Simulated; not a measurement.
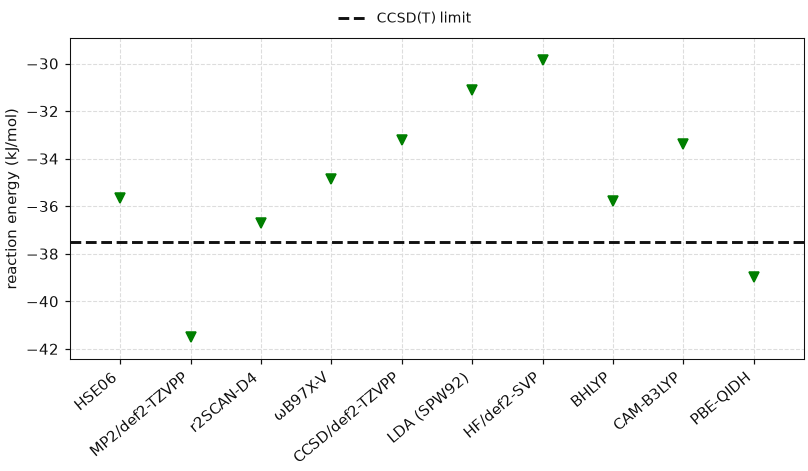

Electronic reaction energy of CH₆BClSi (CB[SiH2]Cl) + PH₃ (P) → SiPH₄Cl (P[SiH2]Cl) + CH₅B (BC) (SMILES in brackets) at several levels (functionals in def2-TZVPP unless a basis is named), isolated molecules at PBE0-D4 triple-zeta geometries, minima by their frequencies, no zero-point or thermal terms. The line is frozen-core CCSD(T) at the basis limit (MP2 extrapolated from triple and quadruple zeta, plus CCSD(T) less MP2 in a smaller set). PBE-QIDH holds a correlation term that converges slowly with the basis, so part of the distance to the limit is basis error. No dispersion term is added to HSE06, BHLYP, CAM-B3LYP and PBE-QIDH. The distance of MP2/def2-TZVPP, CCSD/def2-TZVPP and HF/def2-SVP to the limit includes basis error.

What range do the values span, the line included?

Answer. From −41.5 kJ/mol (MP2/def2-TZVPP) to −29.9 kJ/mol (HF/def2-SVP).

What do zero-point energy and temperature add?

Answer. Zero-point change 3.3 kJ/mol; at 298.15 K and 1 bar the CCSD(T) limit plus thermal terms gives an enthalpy of reaction of −35.7 and a free energy of −36.4 kJ/mol (harmonic PBE0-D4 modes, ideal gas).

Caveats: one conformer of each flexible molecule.
